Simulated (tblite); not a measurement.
## Geometry relaxation, with input and output: C3H9NO2Si2 (part 1 of 3)

The run: geometry relaxation of C3H9NO2Si2. Method and program: GFN2-xTB geometry optimisation, gas phase (tblite 0.8.0).

It belongs to a series of runs on one base structure; here: H on Si replaced by CHO.

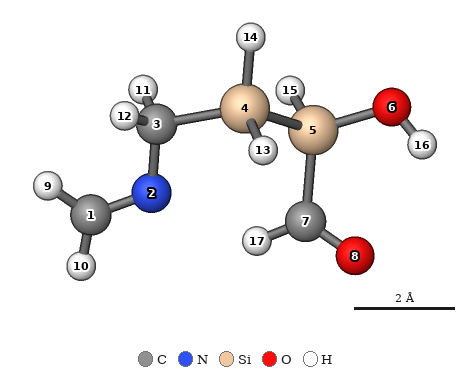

**Figure 1.** The structure as given in the input (ball-and-stick view, seen at a tilt; atoms are numbered from 1 in the order of the input).

Input file
```
{"job": {"kind": "relax", "xc": "GFN2-xTB", "basis": "xTB"}, "charge": 0, "multiplicity": 1}
C      2.377700     1.463700     1.191900
N      1.315900     0.878400     0.729700
C      1.456900    -0.593100     0.692600
Si    -0.251700    -1.357500     0.620700
Si    -1.381400    -0.482700    -1.183100
O     -2.839600    -1.275500    -1.433500
C     -1.606700     1.349900    -0.834600
O     -2.747000     1.767500    -0.709400
H      3.289200     0.933400     1.510500
H      2.378600     2.563900     1.281800
H      2.012300    -0.876700    -0.205400
H      1.974200    -0.979800     1.569500
H     -0.999300    -1.110400     1.907400
H     -0.100700    -2.843400     0.486800
H     -0.557500    -0.681800    -2.410000
H     -3.619100    -0.725200    -1.224800
H     -0.708800     1.981400    -0.747800
```

The first line tells a small driver script what to run in tblite; the rest is the geometry in Å.

Hardware: 1 CPU thread, shared host.

Run as:
```bash
OMP_NUM_THREADS=1 python <driver script> task.json out
```

The program's output
```
step      E/eV     max force
  0    -692.95080    3.380
  1    -693.13080    2.679
  2    -693.22151    0.560
  3    -693.24284    0.328
  4    -693.25889    0.360
  5    -693.26800    0.273
  6    -693.28010    0.236
  7    -693.29104    0.419
  8    -693.30282    0.388
  9    -693.31267    0.316
 10    -693.31996    0.178
 11    -693.32572    0.180
 12    -693.33253    0.222
 13    -693.33943    0.206
 14    -693.34483    0.182
 15    -693.34951    0.192
 16    -693.35434    0.204
 17    -693.35966    0.208
 18    -693.36610    0.196
 19    -693.37449    0.239
 20    -693.38533    0.222
 21    -693.39699    0.274
 22    -693.40723    0.242
 23    -693.41624    0.211
 24    -693.42234    0.452
 25    -693.42849    0.354
 26    -693.43572    0.268
 27    -693.44625    0.174
 28    -693.45087    0.145
 29    -693.45703    0.188
 30    -693.46120    0.204
 31    -693.46613    0.155
 32    -693.47069    0.143
 33    -693.47513    0.159
 34    -693.47945    0.255
 35    -693.48255    0.361
 36    -693.48733    0.194
 37    -693.49104    0.083
 38    -693.49230    0.053
 39    -693.49287    0.048
 40    -693.49328    0.049
 41    -693.49381    0.058
 42    -693.49447    0.067
 43    -693.49515    0.057
 44    -693.49566    0.062
 45    -693.49606    0.070
 46    -693.49650    0.067
 47    -693.49698    0.054
 48    -693.49733    0.037
 49    -693.49751    0.036
 50    -693.49763    0.031
 51    -693.49778    0.036
 52    -693.49796    0.035
 53    -693.49811    0.028
 54    -693.49822    0.028
 55    -693.49832    0.028
 56    -693.49843    0.032
 57    -693.49853    0.021
 58    -693.49859    0.018
 59    -693.49864    0.020
 60    -693.49870    0.028
 61    -693.49879    0.034
 62    -693.49891    0.030
 63    -693.49901    0.035
 64    -693.49908    0.027
 65    -693.49914    0.018
 66    -693.49919    0.018
 67    -693.49923    0.012
 68    -693.49926    0.011
 69    -693.49928    0.012
 70    -693.49932    0.015
 71    -693.49937    0.021
 72    -693.49944    0.022
 73    -693.49951    0.019
 74    -693.49957    0.017
 75    -693.49961    0.024
 76    -693.49967    0.031
 77    -693.49975    0.032
 78    -693.49984    0.027
 79    -693.49992    0.025
 80    -693.49999    0.021
 81    -693.50006    0.018
 82    -693.50013    0.019
 83    -693.50019    0.016
 84    -693.50024    0.015
 85    -693.50027    0.013
 86    -693.50031    0.020
 87    -693.50038    0.025
 88    -693.50046    0.021
 89    -693.50052    0.015
 90    -693.50055    0.017
 91    -693.50057    0.016
 92    -693.50060    0.018
 93    -693.50065    0.021
 94    -693.50071    0.020
 95    -693.50076    0.017
 96    -693.50080    0.016
 97    -693.50084    0.016
 98    -693.50089    0.015
 99    -693.50094    0.014
100    -693.50098    0.018
101    -693.50102    0.017
102    -693.50108    0.021
103    -693.50118    0.028
104    -693.50131    0.023
105    -693.50139    0.023
106    -693.50143    0.017
107    -693.50147    0.017
108    -693.50154    0.025
109    -693.50167    0.029
110    -693.50183    0.046
111    -693.50195    0.024
112    -693.50202    0.026
113    -693.50207    0.019
114    -693.50213    0.021
115    -693.50220    0.023
116    -693.50226    0.015
117    -693.50231    0.017
118    -693.50238    0.018
119    -693.50246    0.018
120    -693.50253    0.023
121    -693.50259    0.015
122    -693.50263    0.012
123    -693.50265    0.012
124    -693.50267    0.008
```

Trajectory as extended XYZ (Å, eV, eV/Å), 28 of the 125 frames kept, from step=0 to step=124
```
17
Properties=species:S:1:pos:R:3:forces:R:3 step=0 energy=-692.95080
C     2.3777    1.4637    1.1919   -2.1480  -0.1750  -0.7960
N     1.3159    0.8784    0.7297    3.1840   0.0010   1.1340
C     1.4569   -0.5931    0.6926   -0.2450   0.6890  -0.0820
Si   -0.2517   -1.3575    0.6207   -1.3450  -0.6990   0.3260
Si   -1.3814   -0.4827   -1.1831   -0.2400  -1.4800  -0.5470
O    -2.8396   -1.2755   -1.4335    0.5510   1.4470   0.4730
C    -1.6067    1.3499   -0.8346   -0.9170   0.0170  -0.4370
O    -2.7470    1.7675   -0.7094    0.7180   0.3020   0.1540
H     3.2892    0.9334    1.5105   -0.3890   0.1730  -0.0700
H     2.3786    2.5639    1.2818   -0.0460  -0.7400  -0.1080
H     2.0123   -0.8767   -0.2054    0.0920   0.0960   0.1080
H     1.9742   -0.9798    1.5695    0.3910   0.1490  -0.0350
H    -0.9993   -1.1104    1.9074    0.4290  -0.1430  -0.3530
H    -0.1007   -2.8434    0.4868    0.0570   0.4370   0.1600
H    -0.5575   -0.6818   -2.4100   -0.4090   0.1950   0.1500
H    -3.6191   -0.7252   -1.2248    0.5600  -0.5350  -0.2500
H    -0.7088    1.9814   -0.7478   -0.2430   0.2650   0.1730
17
Properties=species:S:1:pos:R:3:forces:R:3 step=5 energy=-693.26800
C     2.3695    1.4642    1.1936   -0.1200   0.0480  -0.0390
N     1.3770    0.8498    0.7401   -0.0610  -0.0920  -0.0060
C     1.4380   -0.5952    0.6997    0.0890   0.0880   0.0260
Si   -0.3051   -1.3795    0.6320    0.1490   0.0100   0.0820
Si   -1.3612   -0.5275   -1.1992   -0.1060   0.1400  -0.0750
O    -2.8120   -1.2244   -1.4190   -0.0620   0.0440   0.0200
C    -1.6251    1.3347   -0.8715    0.0360   0.1030   0.0200
O    -2.7286    1.7991   -0.6963   -0.1360  -0.0140  -0.0240
H     3.2764    0.9543    1.5207    0.1740   0.0160   0.2100
H     2.3617    2.5436    1.2679   -0.0960  -0.0770  -0.1060
H     2.0087   -0.8695   -0.1929   -0.0890  -0.0780  -0.0360
H     2.0063   -0.9716    1.5561    0.1300  -0.0880   0.0090
H    -0.9768   -1.1223    1.9056   -0.0050  -0.0420   0.1790
H    -0.0925   -2.8269    0.5061    0.0410  -0.0770   0.1170
H    -0.5861   -0.6689   -2.4247   -0.0520   0.0350  -0.2630
H    -3.6154   -0.7358   -1.2367    0.0770  -0.0030  -0.0680
H    -0.7418    1.9879   -0.7393    0.0330  -0.0130  -0.0480
17
Properties=species:S:1:pos:R:3:forces:R:3 step=9 energy=-693.31267
C     2.3667    1.4532    1.1993    0.0520   0.0050   0.0810
N     1.3877    0.8228    0.7383    0.1790   0.0040   0.0490
C     1.4504   -0.6104    0.7179    0.0760  -0.1540  -0.0340
Si   -0.2989   -1.3809    0.6550   -0.0650   0.0180  -0.0280
Si   -1.3483   -0.5076   -1.2229    0.0500  -0.0720   0.0330
O    -2.8043   -1.2049   -1.4130    0.0300  -0.0990  -0.0100
C    -1.6405    1.3520   -0.8891    0.1130  -0.0380   0.0960
O    -2.7426    1.8115   -0.6978   -0.1320  -0.0230  -0.0580
H     3.2933    0.9866    1.5835   -0.3030   0.0880  -0.0110
H     2.3193    2.5291    1.2268    0.0200   0.1160  -0.0270
H     1.9786   -0.8880   -0.1972   -0.0130  -0.0970  -0.1190
H     2.0656   -0.9895    1.5434    0.0090  -0.0650   0.0150
H    -0.9604   -1.1444    1.9548    0.0580  -0.0230  -0.0820
H    -0.0746   -2.8377    0.5564   -0.0210   0.0600   0.0570
H    -0.6292   -0.6476   -2.5051   -0.1380   0.0630   0.1170
H    -3.6156   -0.7255   -1.2598    0.0080   0.0830  -0.0260
H    -0.7542    1.9933   -0.7480    0.0760   0.1320  -0.0540
17
Properties=species:S:1:pos:R:3:forces:R:3 step=14 energy=-693.34483
C     2.3535    1.4653    1.2164   -0.0330  -0.0540  -0.0430
N     1.4208    0.7886    0.7263   -0.0640   0.0370  -0.1660
C     1.4807   -0.6472    0.7178    0.0160   0.1370  -0.0450
Si   -0.2940   -1.3767    0.6619    0.1390  -0.0240   0.0520
Si   -1.3405   -0.5070   -1.2129   -0.0580   0.0200   0.0520
O    -2.7972   -1.2090   -1.4052    0.0060   0.0500   0.0820
C    -1.6353    1.3598   -0.8764    0.0100  -0.0090  -0.0640
O    -2.7519    1.8008   -0.7206    0.0250  -0.0220   0.0000
H     3.2567    1.0234    1.6520    0.0020   0.0520   0.1340
H     2.2942    2.5476    1.1911   -0.0460  -0.1520   0.0160
H     1.9561   -0.9320   -0.2275    0.0640  -0.0280   0.0600
H     2.1114   -1.0314    1.5320   -0.0170  -0.0510  -0.0960
H    -0.9351   -1.1617    1.9687   -0.0250   0.0790   0.0020
H    -0.0710   -2.8304    0.6081   -0.0300  -0.0680  -0.0350
H    -0.6964   -0.6117   -2.5307    0.0360   0.0300   0.0740
H    -3.5979   -0.6991   -1.2884    0.0290   0.0080  -0.0220
H    -0.7610    2.0325   -0.7702   -0.0520  -0.0050  -0.0030
17
Properties=species:S:1:pos:R:3:forces:R:3 step=18 energy=-693.36610
C     2.3349    1.4602    1.2189    0.0340  -0.0350   0.0150
N     1.4397    0.7746    0.6734    0.1870  -0.0430   0.0390
C     1.5023   -0.6538    0.6992    0.0020  -0.1720  -0.0780
Si   -0.2653   -1.3814    0.6740   -0.1480  -0.0560  -0.0140
Si   -1.3382   -0.5064   -1.1821    0.1020   0.0050  -0.0240
O    -2.7922   -1.2060   -1.3741   -0.0350  -0.0010   0.1250
C    -1.6285    1.3608   -0.8814   -0.0920   0.0670   0.0320
O    -2.7525    1.7866   -0.7377   -0.1130   0.0200   0.0010
H     3.2191    1.0569    1.7328   -0.1640  -0.0620   0.0340
H     2.2667    2.5353    1.1743   -0.0660   0.0880  -0.0160
H     1.9646   -0.9693   -0.2387    0.0720   0.0080  -0.1160
H     2.1343   -1.0661    1.4987    0.0200   0.1740   0.0320
H    -0.9222   -1.1474    1.9701    0.0210   0.0810   0.0280
H    -0.0787   -2.8407    0.6301    0.0120  -0.0450  -0.0350
H    -0.7291   -0.5786   -2.5151    0.1360  -0.0180   0.0040
H    -3.5831   -0.6739   -1.3128   -0.0540   0.0270  -0.0030
H    -0.7788    2.0610   -0.7875    0.0850  -0.0370  -0.0240
17
Properties=species:S:1:pos:R:3:forces:R:3 step=23 energy=-693.41624
C     2.2970    1.4460    1.2293   -0.1870  -0.0580   0.0300
N     1.5358    0.7141    0.5539   -0.1210   0.0390  -0.0650
C     1.5598   -0.7123    0.6246    0.1030   0.1010   0.0640
Si   -0.2419   -1.4112    0.6919    0.1560   0.1290  -0.0580
Si   -1.3206   -0.4939   -1.1291   -0.0580   0.0690  -0.0740
O    -2.7929   -1.1807   -1.2386   -0.0100   0.0580   0.0550
C    -1.6479    1.3801   -0.8805   -0.0060  -0.0450  -0.0100
O    -2.7883    1.7726   -0.7747    0.0450   0.1250   0.0180
H     3.0650    1.0987    1.9344   -0.1170  -0.0810  -0.0410
H     2.1829    2.5199    1.1311    0.0640  -0.1130  -0.0280
H     2.0139   -1.0542   -0.3119   -0.0860  -0.0560   0.0330
H     2.1931   -1.0762    1.4434    0.0530  -0.0720   0.0630
H    -0.8801   -1.0755    1.9832    0.1460  -0.0330  -0.0510
H    -0.0939   -2.8808    0.6604   -0.0050   0.1040   0.0280
H    -0.7276   -0.5182   -2.4739    0.1050  -0.0780  -0.0160
H    -3.5572   -0.6165   -1.3669    0.0410  -0.0500   0.0270
H    -0.8042    2.1001   -0.8344   -0.1250  -0.0390   0.0240
17
Properties=species:S:1:pos:R:3:forces:R:3 step=28 energy=-693.45087
C     2.2480    1.4290    1.2371   -0.0050  -0.0210  -0.1010
N     1.5367    0.7006    0.5056    0.0980  -0.0240   0.0900
C     1.5895   -0.7176    0.6111   -0.0790  -0.0900  -0.0060
Si   -0.2109   -1.3905    0.6755   -0.0580  -0.0020  -0.0350
Si   -1.3182   -0.4807   -1.1329   -0.0420   0.0600   0.0650
O    -2.7941   -1.1653   -1.1753    0.0200   0.0030  -0.0690
C    -1.6691    1.3870   -0.8849    0.0230   0.0780  -0.0500
O    -2.8005    1.8030   -0.7750    0.0080  -0.0410   0.0030
H     2.9770    1.0680    1.9737   -0.1270  -0.0700   0.0090
H     2.1735    2.4979    1.1185   -0.0350   0.0890   0.0210
H     2.0198   -1.0859   -0.3244    0.0560  -0.0300   0.0420
H     2.2171   -1.0711    1.4439    0.0100   0.0350  -0.0800
H    -0.8249   -1.0524    1.9699    0.0830   0.0170   0.0490
H    -0.0995   -2.8615    0.6622    0.0210   0.0580   0.0000
H    -0.6745   -0.5329   -2.4562   -0.0390  -0.0440  -0.0090
H    -3.5535   -0.6128   -1.3694    0.0360  -0.0600   0.0440
H    -0.8235    2.0974   -0.8371    0.0290   0.0420   0.0290
17
Properties=species:S:1:pos:R:3:forces:R:3 step=32 energy=-693.47069
C     2.1980    1.4120    1.2344   -0.0370  -0.0190   0.0750
N     1.5913    0.6580    0.4391   -0.0150   0.0250  -0.1400
C     1.6273   -0.7556    0.5748    0.0810   0.0570  -0.0300
Si   -0.1854   -1.3776    0.6687   -0.0130   0.0230   0.0870
Si   -1.3159   -0.4520   -1.1044    0.0650   0.0510  -0.0610
O    -2.7869   -1.1444   -1.1078    0.0880  -0.0290  -0.0920
C    -1.6796    1.4187   -0.8983    0.0340  -0.0180   0.0420
O    -2.8201    1.8098   -0.7941    0.0470   0.0520  -0.0240
H     2.8035    1.0575    2.0797   -0.0320   0.0280  -0.0510
H     2.1262    2.4829    1.0922   -0.0070  -0.0960   0.0240
H     2.0475   -1.1606   -0.3480    0.0340   0.0200  -0.0480
H     2.2674   -1.0886    1.4020   -0.0520  -0.0540   0.0910
H    -0.7350   -1.0124    1.9798    0.0170   0.0490   0.1160
H    -0.1034   -2.8431    0.6879    0.0110  -0.0740  -0.0370
H    -0.6733   -0.5269   -2.4298   -0.0650  -0.0370   0.0010
H    -3.5275   -0.6047   -1.3820   -0.1170  -0.0320   0.0450
H    -0.8411    2.1390   -0.8517   -0.0380   0.0550   0.0010
17
Properties=species:S:1:pos:R:3:forces:R:3 step=37 energy=-693.49104
C     2.1441    1.3893    1.2326   -0.0330   0.0170  -0.0250
N     1.6333    0.6319    0.3750    0.0420  -0.0600  -0.0060
C     1.6628   -0.7772    0.5428   -0.0490  -0.0360  -0.0090
Si   -0.1681   -1.3577    0.6847    0.0650  -0.0160   0.0090
Si   -1.3003   -0.4190   -1.0930   -0.0220  -0.0390   0.0620
O    -2.7613   -1.1326   -1.1050   -0.0110  -0.0290  -0.0210
C    -1.6773    1.4526   -0.9012    0.0010   0.0130   0.0090
O    -2.8228    1.8324   -0.8119    0.0230   0.0190  -0.0090
H     2.6573    1.0378    2.1315    0.0450  -0.0240   0.0650
H     2.0894    2.4564    1.0848   -0.0380   0.0420  -0.0070
H     2.0801   -1.2083   -0.3691    0.0000   0.0000  -0.0050
H     2.2816   -1.1072    1.3917   -0.0650   0.0420  -0.0230
H    -0.6486   -0.9707    2.0245    0.0240   0.0010  -0.0200
H    -0.1010   -2.8314    0.6926   -0.0320   0.0580  -0.0020
H    -0.6875   -0.5461   -2.4214    0.0300   0.0320  -0.0610
H    -3.5340   -0.6289   -1.3620    0.0050  -0.0200   0.0440
H    -0.8547    2.1908   -0.8543    0.0160   0.0010  -0.0010
17
Properties=species:S:1:pos:R:3:forces:R:3 step=41 energy=-693.49381
C     2.1254    1.3819    1.2317    0.0080  -0.0130   0.0150
N     1.6533    0.6207    0.3547    0.0030   0.0410   0.0010
C     1.6715   -0.7868    0.5280    0.0300   0.0180  -0.0040
Si   -0.1563   -1.3517    0.6872   -0.0450   0.0220  -0.0290
Si   -1.2987   -0.4132   -1.0824    0.0100  -0.0120  -0.0510
O    -2.7556   -1.1354   -1.1001    0.0050  -0.0090   0.0030
C    -1.6753    1.4625   -0.9003    0.0010  -0.0190  -0.0040
O    -2.8217    1.8411   -0.8196   -0.0010   0.0180  -0.0020
H     2.6065    1.0298    2.1525   -0.0070   0.0220  -0.0170
H     2.0722    2.4506    1.0819   -0.0260  -0.0290  -0.0040
H     2.0925   -1.2266   -0.3773   -0.0040  -0.0090  -0.0050
H     2.2777   -1.1086    1.3852    0.0100  -0.0190   0.0270
H    -0.6164   -0.9549    2.0302    0.0140   0.0030   0.0000
H    -0.1074   -2.8213    0.6928   -0.0210  -0.0190   0.0090
H    -0.6848   -0.5448   -2.4163   -0.0070   0.0490   0.0250
H    -3.5337   -0.6367   -1.3497    0.0070  -0.0130   0.0360
H    -0.8562    2.2054   -0.8563    0.0240  -0.0300  -0.0010
17
Properties=species:S:1:pos:R:3:forces:R:3 step=46 energy=-693.49650
C     2.1194    1.3792    1.2340   -0.0050   0.0320  -0.0110
N     1.6631    0.6186    0.3490   -0.0390  -0.0530  -0.0110
C     1.6769   -0.7883    0.5234   -0.0180  -0.0220   0.0090
Si   -0.1574   -1.3442    0.6797    0.0320  -0.0220   0.0260
Si   -1.2996   -0.4136   -1.0910   -0.0070   0.0350   0.0260
O    -2.7502   -1.1472   -1.1020    0.0130  -0.0120  -0.0010
C    -1.6739    1.4611   -0.9015    0.0080   0.0040  -0.0070
O    -2.8157    1.8537   -0.8234    0.0100  -0.0080   0.0050
H     2.5940    1.0333    2.1590   -0.0100   0.0040   0.0050
H     2.0510    2.4449    1.0796    0.0150   0.0350   0.0200
H     2.0947   -1.2350   -0.3800    0.0210   0.0020   0.0180
H     2.2723   -1.1119    1.3889    0.0130  -0.0130  -0.0290
H    -0.5969   -0.9488    2.0307   -0.0130   0.0200  -0.0180
H    -0.1222   -2.8161    0.6972   -0.0080   0.0100  -0.0060
H    -0.6825   -0.5198   -2.4210    0.0080   0.0110  -0.0390
H    -3.5350   -0.6475   -1.3238   -0.0280  -0.0020   0.0120
H    -0.8450    2.1939   -0.8566    0.0080  -0.0210   0.0030
17
Properties=species:S:1:pos:R:3:forces:R:3 step=51 energy=-693.49778
C     2.1126    1.3802    1.2314   -0.0170  -0.0170   0.0030
N     1.6595    0.6146    0.3479    0.0030   0.0170   0.0130
C     1.6783   -0.7927    0.5229    0.0120   0.0000   0.0050
Si   -0.1550   -1.3438    0.6792   -0.0120   0.0040  -0.0240
Si   -1.2988   -0.4109   -1.0928    0.0130  -0.0290  -0.0160
O    -2.7458   -1.1531   -1.1062   -0.0010   0.0120   0.0020
C    -1.6705    1.4607   -0.9023    0.0020   0.0000   0.0120
O    -2.8102    1.8593   -0.8238    0.0030   0.0070   0.0060
H     2.5843    1.0364    2.1590   -0.0030   0.0000  -0.0030
H     2.0445    2.4478    1.0825   -0.0060  -0.0130  -0.0180
H     2.1021   -1.2386   -0.3777    0.0000   0.0060  -0.0100
H     2.2740   -1.1179    1.3865    0.0190   0.0060   0.0120
H    -0.5920   -0.9391    2.0276   -0.0180   0.0170  -0.0040
H    -0.1317   -2.8144    0.6967   -0.0020  -0.0150   0.0010
H    -0.6826   -0.5051   -2.4278   -0.0130  -0.0010   0.0130
H    -3.5397   -0.6571   -1.3054    0.0110  -0.0090   0.0070
H    -0.8359    2.1857   -0.8554    0.0080   0.0150   0.0010
17
Properties=species:S:1:pos:R:3:forces:R:3 step=55 energy=-693.49832
C     2.1053    1.3788    1.2331   -0.0040  -0.0020  -0.0090
N     1.6580    0.6113    0.3486    0.0130  -0.0140  -0.0120
C     1.6824   -0.7962    0.5225   -0.0040  -0.0040   0.0070
Si   -0.1534   -1.3452    0.6766    0.0110  -0.0050   0.0030
Si   -1.2965   -0.4127   -1.0950   -0.0060   0.0250   0.0100
O    -2.7434   -1.1544   -1.1031    0.0060  -0.0080   0.0030
C    -1.6673    1.4608   -0.8996    0.0090   0.0060  -0.0070
O    -2.8057    1.8633   -0.8225    0.0050  -0.0120   0.0130
H     2.5747    1.0386    2.1630   -0.0010   0.0000  -0.0030
H     2.0376    2.4452    1.0768   -0.0130  -0.0020   0.0050
H     2.1068   -1.2407   -0.3792   -0.0090   0.0180   0.0030
H     2.2823   -1.1187    1.3848   -0.0070   0.0010   0.0060
H    -0.5939   -0.9281    2.0216   -0.0060  -0.0010  -0.0220
H    -0.1373   -2.8169    0.6978    0.0020   0.0070   0.0070
H    -0.6849   -0.4974   -2.4311   -0.0060  -0.0110  -0.0080
H    -3.5400   -0.6614   -1.2966    0.0020   0.0040  -0.0010
H    -0.8317    2.1857   -0.8555    0.0070  -0.0030   0.0060
```

The GFN2-xTB geometry optimisation behind this (17 atoms in its input) took 0.99 s on one thread of Arm Neoverse V1, with a peak memory of 0.18 GiB. The machine was shared with other jobs.
